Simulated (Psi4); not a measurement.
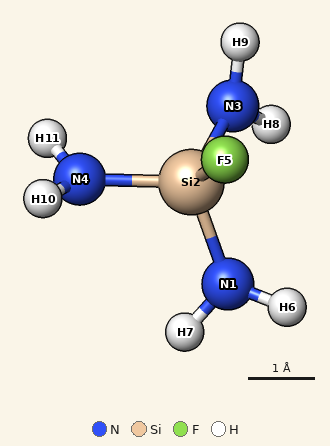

*The structure as given in the input (ball-and-stick view, seen at a tilt; atoms are numbered from 1 in the order of the input).*

Bond lengths as drawn: F–Si 1.61 Å, H–N 1.00 to 1.01 Å and N–Si 1.70 Å.

# Single-point calculation, with input and output: SiN3H6F

SiN3H6F, SMILES N[Si](N)(N)F, computed with PBE/def2-SVPD, RKS (Psi4 1.11).

The geometry comes from this level: PBE0-D4/def2-TZVP.

The input (calc.py)
```python
import psi4

psi4.set_memory(1600000000)
psi4.set_num_threads(1)
psi4.core.set_output_file('output.dat', False)

m = psi4.geometry("""
0 1
N     -1.479800    -0.660900    -0.004000
Si    -0.084200     0.307600    -0.010500
N      0.807100     0.058700     1.413100
N      0.866600    -0.030000    -1.376600
F     -0.528500     1.851400    -0.074200
H     -2.324300    -0.402500     0.476200
H     -1.639700    -1.321400    -0.743700
H      0.498800    -0.611200     2.095100
H      1.441800     0.739500     1.792200
H      0.704000     0.387500    -2.276400
H      1.803600    -0.375800    -1.270400
symmetry c1
""")

options = {'basis': 'def2-SVPD', 'scf_type': 'df', 'guess': 'core'}
psi4.set_options(options)

result, w = psi4.energy('pbe', return_wfn=True)
print(f'pbe energy: {result:.10f} Eh')
```

Run on 1 thread of AMD EPYC (Zen 5), 16 GiB of memory available, shared host.

Launch command:
```bash
python calc.py
```

Log
```
=> Loading Basis Set <=

    Name: DEF2-SVPD
    Role: ORBITAL
    Keyword: BASIS

         ---------------------------------------------------------
                                   SCF
                              RKS Reference
                        1 Threads,   1525 MiB Core
         ---------------------------------------------------------

  ==> Geometry <==

    Molecular point group: c1
    Full point group: C1

    Geometry (in Angstrom), charge = 0, multiplicity = 1:

       Center              X                  Y                   Z               Mass
    ------------   -----------------  -----------------  -----------------  -----------------
         N           -1.383062305957    -1.011629054004     0.008361880926    14.003074004430
         SI           0.012537694043    -0.043129054004     0.001861880926    27.976926534650
         N            0.903837694043    -0.292029054004     1.425461880926    14.003074004430
         N            0.963337694043    -0.380729054004    -1.364238119074    14.003074004430
         F           -0.431762305957     1.500670945996    -0.061838119074    18.998403162730
         H           -2.227562305957    -0.753229054004     0.488561880926     1.007825032230
         H           -1.542962305957    -1.672129054004    -0.731338119074     1.007825032230
         H            0.595537694043    -0.961929054004     2.107461880926     1.007825032230
         H            1.538537694043     0.388770945996     1.804561880926     1.007825032230
         H            0.800737694043     0.036770945996    -2.264038119074     1.007825032230
         H            1.900337694043    -0.726529054004    -1.258038119074     1.007825032230

  Running in c1 symmetry.

  Rotational constants: A =      0.12533  B =      0.12495  C =      0.12081 [cm^-1]
  Rotational constants: A =   3757.19049  B =   3745.85269  C =   3621.79905 [MHz]
  Nuclear repulsion =  263.976186331759664

  Charge       = 0
  Multiplicity = 1
  Electrons    = 50
  Nalpha       = 25
  Nbeta        = 25

  ==> Algorithm <==

  SCF Algorithm Type is DF.
  DIIS enabled.
  MOM disabled.
  Fractional occupation disabled.
  Guess Type is CORE.
  Energy threshold   = 1.00e-06
  Density threshold  = 1.00e-06
  Integral threshold = 1.00e-12

  ==> Primary Basis <==

  Basis Set: DEF2-SVPD
    Blend: DEF2-SVPD
    Number of shells: 67
    Number of basis functions: 155
    Number of Cartesian functions: 165
    Spherical Harmonics?: true
    Max angular momentum: 2

  ==> DFT Potential <==

   => LibXC <=

    Version 7.1.2

   => Composite Functional: PBE <=

    PBE GGA Exchange-Correlation Functional

    Deriv               =              1
    GGA                 =           TRUE
    Meta                =          FALSE

    Exchange Hybrid     =          FALSE
    MP2 Hybrid          =          FALSE

   => Exchange Functionals <=

    1.0000     XC_GGA_X_PBE

   => Correlation Functionals <=

    1.0000     XC_GGA_C_PBE

   => LibXC Density Thresholds  <==

    XC_GGA_C_PBE:  1.00E-12
    XC_GGA_X_PBE:  1.00E-15

   => Molecular Quadrature <=

    Radial Scheme          =       TREUTLER
    Pruning Scheme         =           NONE
    Nuclear Scheme         =       TREUTLER

    Blocking Scheme        =         OCTREE
    BS radius alpha        =              1
    Pruning alpha          =              1
    Radial Points          =             75
    Spherical Points       =            302
    Total Points           =         237683
    Total Blocks           =           1806
    Max Points             =            256
    Max Functions          =            153
    Weights Tolerance      =       1.00E-15

   => Loading Basis Set <=

    Name: (DEF2-SVPD AUX)
    Role: JKFIT
    Keyword: DF_BASIS_SCF

  ==> Integral Setup <==

  DFHelper Memory: AOs need 0.104 GiB; user supplied 0.247 GiB.
  SCF_SUBTYPE=INCORE selected. In-core MEM_DF algorithm will be used.
  Using in-core AOs.

  ==> MemDFJK: Density-Fitted J/K Matrices <==

    J tasked:                   Yes
    K tasked:                    No
    wK tasked:                   No
    Memory [MiB]:               252
    Algorithm:                 Core
    Schwarz Cutoff:           1E-12
    Mask sparsity (%):       0.3580
    Fitting Condition:        1E-10

   => Auxiliary Basis Set <=

  Basis Set: (DEF2-SVPD AUX)
    Blend: DEF2-UNIVERSAL-JKFIT
    Number of shells: 174
    Number of basis functions: 544
    Number of Cartesian functions: 647
    Spherical Harmonics?: true
    Max angular momentum: 4

  Cached 100.0% of DFT collocation blocks in 0.871 [GiB].

  Minimum eigenvalue in the overlap matrix is 1.3719619605E-04.
  Reciprocal condition number of the overlap matrix is 1.4915744825E-05.
    Using symmetric orthogonalization.

  ==> Pre-Iterations <==

  SCF Guess: Core (One-Electron) Hamiltonian.

   -------------------------------------------------------
    Irrep   Nso     Nmo     Nalpha   Nbeta   Ndocc  Nsocc
   -------------------------------------------------------
     A        155     155      25      25      25       0
   -------------------------------------------------------
    Total     155     155      25      25      25       0
   -------------------------------------------------------

  ==> Iterations <==

                           Total Energy        Delta E     RMS |[F,P]|

   @DF-RKS iter   1:  -499.15633890048099   -4.99156e+02   4.46088e-02 DIIS/ADIIS
   @DF-RKS iter   2:  -405.00081165606127    9.41555e+01   4.05309e-02 DIIS/ADIIS
   @DF-RKS iter   3:  -553.21943302674060   -1.48219e+02   1.71435e-02 DIIS/ADIIS
   @DF-RKS iter   4:  -554.17107374673708   -9.51641e-01   1.44742e-02 DIIS/ADIIS
   @DF-RKS iter   5:  -556.12658201307136   -1.95551e+00   7.17634e-03 DIIS/ADIIS
   @DF-RKS iter   6:  -556.24266301523903   -1.16081e-01   6.16848e-03 DIIS/ADIIS
   @DF-RKS iter   7:  -556.60820863039419   -3.65546e-01   2.07745e-03 DIIS/ADIIS
   @DF-RKS iter   8:  -556.64820010458197   -3.99915e-02   8.80371e-04 DIIS/ADIIS
   @DF-RKS iter   9:  -556.65606825425471   -7.86815e-03   2.27931e-04 DIIS/ADIIS
   @DF-RKS iter  10:  -556.65635782789843   -2.89574e-04   1.81501e-04 DIIS/ADIIS
   @DF-RKS iter  11:  -556.65664012879415   -2.82301e-04   2.46320e-05 DIIS
   @DF-RKS iter  12:  -556.65664742452077   -7.29573e-06   2.78381e-06 DIIS
   @DF-RKS iter  13:  -556.65664749421467   -6.96939e-08   1.31214e-06 DIIS
   @DF-RKS iter  14:  -556.65664751070415   -1.64895e-08   3.64205e-07 DIIS
  Energy and wave function converged.

  ==> Post-Iterations <==

   Electrons on quadrature grid:
      Ntotal   =   49.9999883067 ; deviation = -1.169e-05

    Orbital Energies [Eh]
    ---------------------

    Doubly Occupied:

       1A    -65.455400     2A    -24.235225     3A    -13.971540
       4A    -13.971412     5A    -13.971348     6A     -5.091479
       7A     -3.508725     8A     -3.505692     9A     -3.505663
      10A     -1.042124    11A     -0.779554    12A     -0.750313
      13A     -0.750186    14A     -0.491190    15A     -0.448038
      16A     -0.447702    17A     -0.443153    18A     -0.392600
      19A     -0.385001    20A     -0.384796    21A     -0.335532
      22A     -0.335411    23A     -0.225238    24A     -0.224584
      25A     -0.224125

    Virtual:

      26A     -0.013506    27A      0.030799    28A      0.031046
      29A      0.067236    30A      0.070742    31A      0.071190
      32A      0.075312    33A      0.103467    34A      0.103658
      35A      0.104773    36A      0.137492    37A      0.145118
      38A      0.145569    39A      0.166962    40A      0.168305
      41A      0.168861    42A      0.186674    43A      0.192495
      44A      0.202302    45A      0.203376    46A      0.221565
      47A      0.263085    48A      0.263130    49A      0.276692
      50A      0.277162    51A      0.291855    52A      0.306058
      53A      0.307339    54A      0.331026    55A      0.331406
      56A      0.337339    57A      0.349596    58A      0.359123
      59A      0.359612    60A      0.389474    61A      0.389772
      62A      0.399680    63A      0.408320    64A      0.420080
      65A      0.434231    66A      0.435535    67A      0.459590
      68A      0.464794    69A      0.467008    70A      0.499170
      71A      0.499583    72A      0.501032    73A      0.535348
      74A      0.536200    75A      0.551663    76A      0.563238
      77A      0.563834    78A      0.604199    79A      0.652266
      80A      0.653745    81A      0.662572    82A      0.680792
      83A      0.707796    84A      0.709903    85A      0.772354
      86A      0.773658    87A      0.792263    88A      0.830120
      89A      0.831768    90A      0.880022    91A      0.916842
      92A      0.918168    93A      0.946521    94A      0.956764
      95A      0.958640    96A      1.013852    97A      1.014395
      98A      1.016445    99A      1.057369   100A      1.058421
     101A      1.090246   102A      1.098541   103A      1.100201
     104A      1.221278   105A      1.292271   106A      1.292771
     107A      1.336158   108A      1.463460   109A      1.467163
     110A      1.503246   111A      1.555055   112A      1.556964
     113A      1.574509   114A      1.642417   115A      1.645643
     116A      1.723378   117A      1.738854   118A      1.777646
     119A      1.779512   120A      1.795453   121A      1.826578
     122A      1.827732   123A      1.918918   124A      1.922405
     125A      1.974535   126A      1.990042   127A      2.036085
     128A      2.038185   129A      2.096216   130A      2.151711
     131A      2.170130   132A      2.172694   133A      2.307786
     134A      2.310246   135A      2.313254   136A      2.528780
     137A      2.567691   138A      2.570633   139A      2.597638
     140A      2.627486   141A      2.628602   142A      2.759023
     143A      2.837567   144A      2.839807   145A      3.185633
     146A      3.196375   147A      3.197596   148A      3.281738
     149A      3.282390   150A      3.327561   151A      3.328194
     152A      3.413546   153A      3.415095   154A      3.420376
     155A      3.533382

    Final Occupation by Irrep:
              A
    DOCC [    25 ]
    NA   [    25 ]
    NB   [    25 ]

  @DF-RKS Final Energy:  -556.65664751070415

   => Energetics <=

    Nuclear Repulsion Energy =            263.9761863317596635
    One-Electron Energy =               -1293.0591746728441649
    Two-Electron Energy =                 526.4592755385126566
    DFT Exchange-Correlation Energy =     -54.0329347081322950
    Empirical Dispersion Energy =           0.0000000000000000
    VV10 Nonlocal Energy =                  0.0000000000000000
    Total Energy =                       -556.6566475107041470

Computation Completed

Properties will be evaluated at   0.000000,   0.000000,   0.000000 [a0]

Properties computed using the SCF density matrix

 Multipole Moments:

 ------------------------------------------------------------------------------------
     Multipole            Electronic (a.u.)      Nuclear  (a.u.)        Total (a.u.)
 ------------------------------------------------------------------------------------

 L = 1.  Multiply by 2.5417464519 to convert [e a0] to [Debye]
 Dipole X            :         -1.2491739            1.4042266            0.1550527
 Dipole Y            :          4.3496809           -4.8693569           -0.5196760
 Dipole Z            :         -0.1751974            0.1961423            0.0209449
 Magnitude           :                                                    0.5427184

 ------------------------------------------------------------------------------------

	total time  =         11 seconds =       0.18 minutes
```

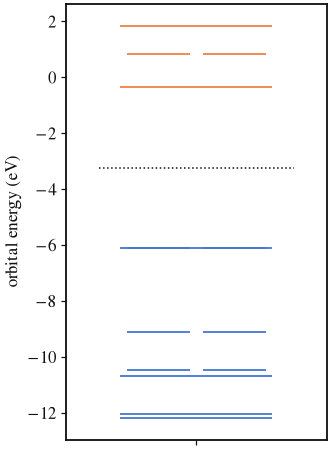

*Orbital energies near the frontier; the dotted line parts filled from empty levels, and levels within 0.02 eV of each other stand side by side.*

Highest filled −6.10 eV, lowest empty −0.37 eV, 5.73 eV apart.

Summary

| quantity | value |
| --- | --- |
| outcome | converged |
| total energy | −556.656648 hartree |
| basis functions | 155 |
| HOMO | −6.10 eV |
| LUMO | −0.37 eV |
| dipole moment | 1.38 D |
| wall time | 12 s |
| peak memory | 1.2 GiB |
